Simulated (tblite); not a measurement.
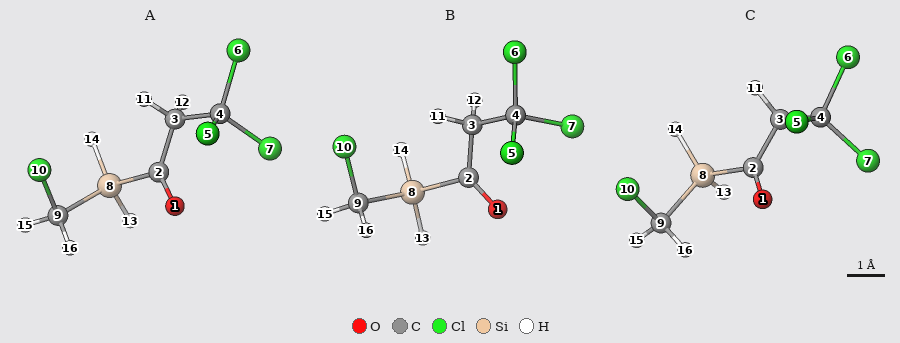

3 geometries from one relaxation of C4H6Cl4OSi, in shuffled order. A ball-and-stick model, seen from a free direction.

Method: GFN2-xTB geometry optimisation, gas phase in tblite 0.8.0. 

Order the frames from highest to lowest energy.

C, A, B. They are steps 0, 101, 157, at +6.59 kcal/mol, +0.90 kcal/mol relative to the last. The energy falls by 6.59 kcal/mol in 157 geometry steps. The largest move after the best rigid fit is that of O1, 1.33 Å. Largest moves by element: O 1.33 Å, H 1.27 Å, Cl 1.26 Å, C 0.62 Å, Si 0.59 Å. Some distances before and after: C2–Si8 1.862 → 1.933 Å, C3–H12 1.122 → 1.093 Å, Si8–C9 1.887 → 1.916 Å, C2–C3 1.501 → 1.520 Å. Among the angles between lasting bonds that change: Si8–C9–H16 107.1° → 113.2°, Cl10–C9–H15 112.3° → 106.5°, Si8–C9–Cl10 103.9° → 109.3°. Among other motions, groups turn about C2–Si8 by about 75°. Cost: 4.1 s on 1 thread of Intel(R) Xeon(R) Processor @ 2.70GHz, on a shared host.
